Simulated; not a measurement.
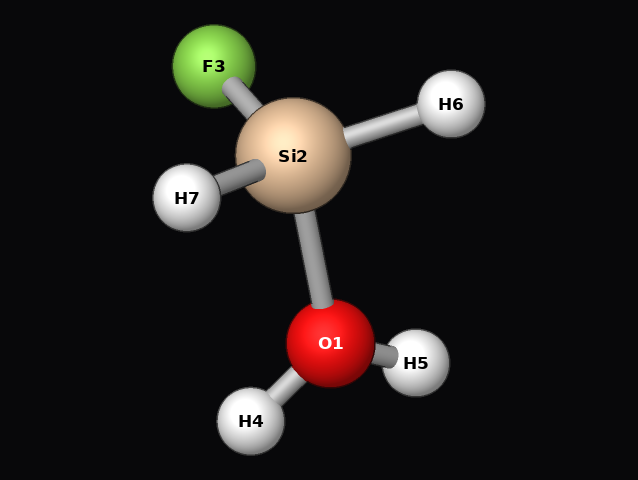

The questions are on Mulliken charges. The species has charge +1 and is a spin singlet. The geometry was computed by an optimisation with PBE0-D4/def2-TZVP. No frequency run is at hand to confirm it as a minimum. Method: RKS PBE0-D4/def2-TZVP.

Give the Mulliken charges atom by atom.

```tsv
atom	value (e)
O1	−0.43
Si2	0.60
F3	−0.21
H4	0.43
H5	0.43
H6	0.09
H7	0.09
```

Mulliken values depend strongly on the basis set and can even reverse the polarity of a bond.

Cost: the PBE0-D4/def2-TZVP run behind this (7 atoms in its input) took 16 s of wall time on 2 threads of Arm Neoverse V1. The host was shared with other jobs. The program was a development build.
